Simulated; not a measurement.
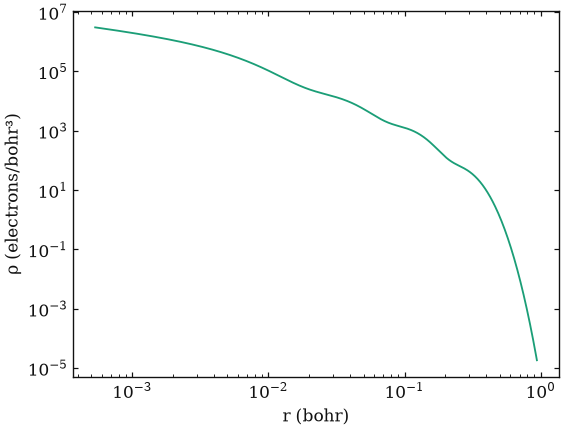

Pu⁵⁷⁺ (Z = 94, 37 electrons) in the configuration [Kr] 4d1 (high spin). Computed with the in-house radial solver: scalar-relativistic Kohn-Sham, LDA (Slater exchange, Perdew-Wang correlation), spin-polarised, spherical densities, point nucleus.

```
Z 94
configuration [Kr] 4d1 5s0 5p0 4f0
relativity scalar-relativistic
functional lda,pw
spin polarised
nucleus point
c 137.035999084
```

The plot shows the electron density ρ(r) on a logarithmic scale.

Question: What does the plot show?

Answer: The density falls from 3.1×10⁶ electrons/bohr³ at the inner end (r = 0.00053 bohr) to 0.001 at r = 0.791 bohr, a common measure of the size of an atom or ion. The steps in the slope mark the shells; the radial density has its minima at 0.017 and 0.074 bohr.

Run time: the run behind this took 0.3 s (wall time) on one thread (processor not recorded).
